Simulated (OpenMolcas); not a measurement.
Run report: AlH$_{3}$Cl (charge −1), frequencies at the given shape calculation (part 1 of 3)

- system: AlH$_{3}$Cl, charge −1, SMILES [AlH3-][Cl]
- method: HF/ANO-XS-MB, RHF (OpenMolcas 26.06)

The geometry comes from this level: GFN2-xTB.

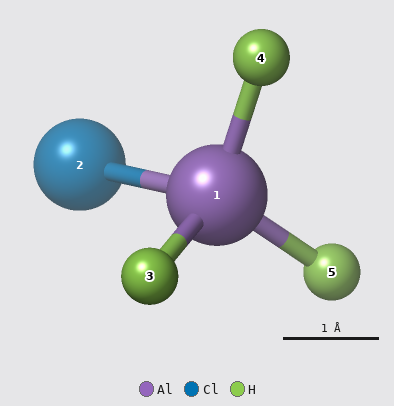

**Figure 1.** The input geometry (ball-and-stick view, seen at a tilt; atoms are numbered from 1 in the order of the input). Sticks mark near contacts.

## Input
```
* AlClH3 Hartree-Fock
>>> EXPORT MOLCAS_PRINT=2

&GATEWAY
  Coord
  5
  angstrom
  Al       0.109160      -0.000440      -0.082500
  Cl      -1.562720      -0.002110       1.184250
  H        0.226090       1.478490      -0.704190
  H       -0.160190      -1.106410      -1.218300
  H        1.387660      -0.369540       0.820730
  Basis=ANO-XS-MB
  Group=NoSym

&SEWARD

&SCF
  Charge=-1
  Iterations=30
  Fermi=0
  PrOrbitals=1 1

&MCKINLEY
```

Command:
```bash
export MOLCAS_MEM=1860
pymolcas calc.inp > calc.log
```

## What the program printed
```
--- Start Module: gateway ---

                                              &GATEWAY

                       available to each process: 1.9 GB of memory, 1 thread

++    Symmetry information:
      ---------------------

                    Character Table for C1

                             E
                    a        1  x, y, xy, Rz, z, xz, Ry, yz, Rx, I
--

++    Basis set information:
      ----------------------

      Basis set label: AL.ANO-XS...3S2P.

      Electronic valence basis set:
      ------------------
      Associated Effective Charge  13.000000 au
      Associated Actual Charge     13.000000 au
      Nuclear Model: Finite nucleus - Gaussian distribution
        Gaussian exponent, Xi/bohr**(-2):  4.43360E+08

      Shell  nPrim  nBasis  Cartesian Spherical Contaminant
         s      11       3        X
         p       7       2        X

      Basis set label: CL.ANO-XS...3S2P.

      Electronic valence basis set:
      ------------------
      Associated Effective Charge  17.000000 au
      Associated Actual Charge     17.000000 au
      Nuclear Model: Finite nucleus - Gaussian distribution
        Gaussian exponent, Xi/bohr**(-2):  3.84638E+08

      Shell  nPrim  nBasis  Cartesian Spherical Contaminant
         s      11       3        X
         p       7       2        X

      Basis set label: H.ANO-XS...1S.

      Electronic valence basis set:
      ------------------
      Associated Effective Charge   1.000000 au
      Associated Actual Charge      1.000000 au
      Nuclear Model: Finite nucleus - Gaussian distribution
        Gaussian exponent, Xi/bohr**(-2):  2.12482E+09

      Shell  nPrim  nBasis  Cartesian Spherical Contaminant
         s       4       1        X
--

++    Molecular structure info:
      -------------------------

                    ************************************************
                    **** Cartesian Coordinates / bohr, angstrom ****
                    ************************************************

     Center  Label                x              y              z                     x              y              z
        1      AL1              0.206283      -0.000831      -0.155902              0.109160      -0.000440      -0.082500
        2      CL2             -2.953113      -0.003987       2.237908             -1.562720      -0.002110       1.184250
        3      H3               0.427248       2.793941      -1.330726              0.226090       1.478490      -0.704190
        4      H4              -0.302715      -2.090812      -2.302253             -0.160190      -1.106410      -1.218300
        5      H5               2.622297      -0.698329       1.550955              1.387660      -0.369540       0.820730

                    ***************************************
                    *    InterNuclear Distances / bohr    *
                    ***************************************

               1 AL1           2 CL2           3 H3            4 H4            5 H5
    1 AL1      0.000000
    2 CL2      3.963851        0.000000
    3 H3       3.039702        5.656005        0.000000
    4 H4       3.038736        5.656192        5.033639        0.000000
    5 H5       3.039242        5.660319        5.031727        5.034076        0.000000

                    *******************************************
                    *    InterNuclear Distances / angstrom    *
                    *******************************************

               1 AL1           2 CL2           3 H3            4 H4            5 H5
    1 AL1      0.000000
    2 CL2      2.097580        0.000000
    3 H3       1.608541        2.993029        0.000000
    4 H4       1.608030        2.993128        2.663687        0.000000
    5 H5       1.608298        2.995312        2.662675        2.663918        0.000000
--

            Nuclear Potential Energy             78.19668976 au

--- Stop Module: gateway /rc=_RC_ALL_IS_WELL_ ---

--- Start Module: seward ---

                                              &SEWARD

                       available to each process: 1.9 GB of memory, 1 thread

               SEWARD will generate:
                  Multipole Moment integrals up to order  2
                  Kinetic Energy integrals
                  Nuclear Attraction integrals (finite nuclei - Gaussian type)
                  One-Electron Hamiltonian integrals
                  Velocity integrals
                  Orbital angular momentum around ( -1.4611  -0.0024   1.1074 )
                  Velocity quadrupole around ( -1.4611  -0.0024   1.1074 )
                  Two-Electron Repulsion integrals

                   Integrals are discarded if absolute value <: 1.00E-14
                   Integral cutoff threshold is set to       <: 1.00E-16

            Nuclear Potential Energy             78.19668976 au

      Basis set specifications :
      Symmetry species         a
      Basis functions           21

--- Stop Module: seward /rc=_RC_ALL_IS_WELL_ ---

--- Start Module: scf ---

                                                &SCF

                       available to each process: 1.9 GB of memory, 1 thread

++    Input section:
      --------------

      Header of the integral files:

      Cartesian coordinates in angstrom:
      -----------------------------------------------------
      No.  Label        X            Y            Z
      -----------------------------------------------------
       1   AL1        0.10916000  -0.00044000  -0.08250000
       2   CL2       -1.56272000  -0.00211000   1.18425000
       3   H3         0.22609000   1.47849000  -0.70419000
       4   H4        -0.16019000  -1.10641000  -1.21830000
       5   H5         1.38766000  -0.36954000   0.82073000
      -----------------------------------------------------
      Nuclear repulsion energy =   78.19668976
--

++    Orbital specifications:
      -----------------------

      Symmetry species               1
                                     a
      Frozen orbitals                0
      Aufbau                        17
      Deleted orbitals               0
      Total number of orbitals      21
      Number of basis functions     21
--

      Molecular charge                          -1.000

++    Optimization specifications:
      ----------------------------

      SCF Algorithm: Conventional
      Minimized density differences are used
      Number of density matrices in core                 5
      Maximum number of NDDO SCF iterations             30
      Maximum number of HF SCF iterations               30
      Threshold for SCF energy change             1.00E-09
      Threshold for density matrix                1.00E-04
      Threshold for Fock matrix                   1.50E-04
      Threshold for linear dependence             1.00E-09
      Threshold at which DIIS is turned on        1.50E-01
      Maximum depth in the DIIS procedure                5
      Maximum depth in the BFGS Hessian update          30
      Threshold at which QNR/C2DIIS is turned on  7.50E-02
      Threshold for Norm(delta) (QNR/C2DIIS)      1.00E-03
      All orbitals punched on: SCFORB
--

      Detected guessorb starting orbitals

++ Convergence information
                                   SCF        iterations: Energy and convergence statistics

Iter     Tot. SCF        One-elec.       Two-elec.     Energy      Max Dij or  Max Fij      DNorm      TNorm      AccCon     Time
         Energy          Energy          Energy        Change      Delta Norm                                                in Sec.
   1  -702.691753471 -1135.244431762   354.355988527   0.00E+00    9.82E-02*   5.28E-02*    7.98E+00   9.81E+01   None         0.
   2  -702.715570234 -1136.192458596   355.280198598  -2.38E-02*   1.43E-02*   8.24E-03*    5.91E-01   9.82E+01   EDIIS        0.
   3  -702.716141694 -1136.294448178   355.381616720  -5.71E-04*   3.07E-03*   1.42E-03*    3.47E-02   9.82E+01   EDIIS        0.

       Fermi aufbau procedure completed!
      nOcc=   17

   4  -702.716159456 -1136.306800045   355.393950825  -1.78E-05*   3.56E-04*   3.37E-04*    2.44E-03   9.82E+01   c2DIIS       0.
   5  -702.716160192 -1136.308640521   355.395790565  -7.37E-07*   6.29E-05    3.46E-05     2.79E-04   9.82E+01   QNRc2DIIS    0.
   6  -702.716160199 -1136.308471738   355.395621774  -7.26E-09*   3.19E-05    1.13E-05     2.90E-05   9.82E+01   QNRc2DIIS    0.
   7  -702.716160200 -1136.308409699   355.395559735  -9.31E-10    1.17E-06    4.57E-07     8.20E-05   9.82E+01   QNRc2DIIS    0.

       Convergence after   7 Iterations
--

 *****************************************************************************************************************************
 *                                             SCF/KS-DFT Program, Final results                                             *
 *                                                       Final Results                                                       *
 *****************************************************************************************************************************

::    Total SCF energy                               -702.7161602003
      One-electron energy                           -1136.3084096991
      Two-electron energy                             355.3955597345
      Nuclear repulsion energy                         78.1966897643
      Kinetic energy (interpolated)                   716.5482051597
      Virial theorem                                    0.9806962813
      Total spin, S(S+1)                                0.0000000000
      Total spin, S                                     0.0000000000
      Max non-diagonal density matrix element           0.0000014825
      Max non-diagonal Fock matrix element              0.0000001233

      All orbitals with orbital energies smaller than  E(LUMO)+0.5 are printed

++    Molecular orbitals:
      -------------------

      Title: SCF orbitals

      Molecular orbitals for symmetry species 1: a

          Orbital            1         2         3         4         5         6         7         8         9        10
          Energy         -104.3129  -58.2991  -10.2858   -7.7602   -7.7563   -7.7563   -4.7744   -3.0902   -3.0872   -3.0872
          Occ. No.          2.0000    2.0000    2.0000    2.0000    2.0000    2.0000    2.0000    2.0000    2.0000    2.0000

          Orbital           11        12        13        14        15        16        17        18        19        20
          Energy           -0.8737   -0.4150   -0.2812   -0.2811   -0.2738   -0.2122   -0.2121    0.3685    0.5185    0.5190
          Occ. No.          2.0000    2.0000    2.0000    2.0000    2.0000    2.0000    2.0000    0.0000    0.0000    0.0000

          Orbital           21
          Energy            0.5500
          Occ. No.          0.0000

--

++    Molecular charges:
      ------------------

      Mulliken charges per centre and basis function type
      ---------------------------------------------------

                AL1     CL2     H3      H4      H5
      1s       2.0000  2.0000  1.2974  1.2975  1.2974
      2s       2.0006  2.0001  0.0000  0.0000  0.0000
      2px      2.0000  2.0000  0.0000  0.0000  0.0000
      2pz      2.0000  2.0000  0.0000  0.0000  0.0000
      2py      2.0000  2.0000  0.0000  0.0000  0.0000
      3s       0.8595  1.9617  0.0000  0.0000  0.0000
      3px      0.3970  1.8588  0.0000  0.0000  0.0000
      3pz      0.5053  1.9050  0.0000  0.0000  0.0000
      3py      0.6528  1.9670  0.0000  0.0000  0.0000
      Total   12.4151 17.6926  1.2974  1.2975  1.2974

      N-E      0.5849 -0.6926 -0.2974 -0.2975 -0.2974

      Total electronic charge=   34.000000

      Total            charge=   -1.000000
--

++    Static properties:
      ------------------

      LoProp Charges per center

                   AL1      CL2      H3       H4       H5
      Nuclear     13.0000  17.0000   1.0000   1.0000   1.0000
      Electronic -12.8188 -17.4958  -1.2285  -1.2285  -1.2284

      Total        0.1812  -0.4958  -0.2285  -0.2285  -0.2284
--

++    Natural Bond Order analysis
      ---------------------------
      Based on LoProp computed density
      -------------------------------------------------------------------------------------
      Atom A       Atom B       Bond Order
      -------------------------------------------------------------------------------------
      NBO located      0.990 non-bonded electrons on atom AL1
      NBO located      1.000 non-bonded electrons on atom AL1
      NBO located      0.997 non-bonded electrons on atom AL1
      NBO located      0.997 non-bonded electrons on atom AL1
      NBO located      0.998 non-bonded electrons on atom AL1
      NBO located      0.983 non-bonded electrons on atom CL2
      NBO located      0.999 non-bonded electrons on atom CL2
      NBO located      1.000 non-bonded electrons on atom CL2
      NBO located      1.000 non-bonded electrons on atom CL2
      NBO located      1.000 non-bonded electrons on atom CL2
      NBO located      1.000 non-bonded electrons on atom CL2
      The remaining    7.196 electrons are to be considered as diffuse
--

++    Molecular properties:
      ---------------------

      Charge (e):
                      =   -1.0000
      Dipole Moment (debye):
      Origin of the operator (angstrom)=   -0.7732   -0.0013    0.5860
                   X= -1.5993E+00               Y= -7.0927E-03               Z=  1.2145E+00           Total=  2.0082E+00
      Center of Charge (angstrom)
                     X=   -0.44022026               Y=    0.00019774               Z=    0.33315849
      Quadrupole Moment (debye*angstrom):
      Origin of the operator (angstrom)=   -0.7732   -0.0013    0.5860
                  XX= -4.2451E+01              XY= -9.7444E-03              XZ=  2.8271E+00              YY= -3.8712E+01
                  YZ=  3.0599E-03              ZZ= -4.0850E+01
      In traceless form (debye*angstrom)
                  XX= -2.6694E+00              XY= -1.4617E-02              XZ=  4.2407E+00              YY=  2.9380E+00
                  YZ=  4.5899E-03              ZZ= -2.6862E-01
--

--- Stop Module: scf /rc=_RC_ALL_IS_WELL_ ---

--- Start Module: mckinley ---

                                             &MCKINLEY

                       available to each process: 1.9 GB of memory, 1 thread

                     Threshold for contributions to the gradient or Hessian: 1.000E-07

 **************************************************************************************************************************
 *                 All data is written to disk, and could be accessed through the MCLR or RASSI program.                  *
 **************************************************************************************************************************
--- Stop Module: mckinley /rc=_RC_INVOKED_OTHER_MODULE_ ---

--- Start Module: mclr ---

                                               &MCLR

                       available to each process: 1.9 GB of memory, 1 thread

 Ordinary integral handling
 OrdInt status: non-squared
```

Run time: the OpenMolcas run behind this (5 atoms in its input) took 2.5 s of wall time on one thread of Arm Neoverse V2. The host was shared with other jobs.
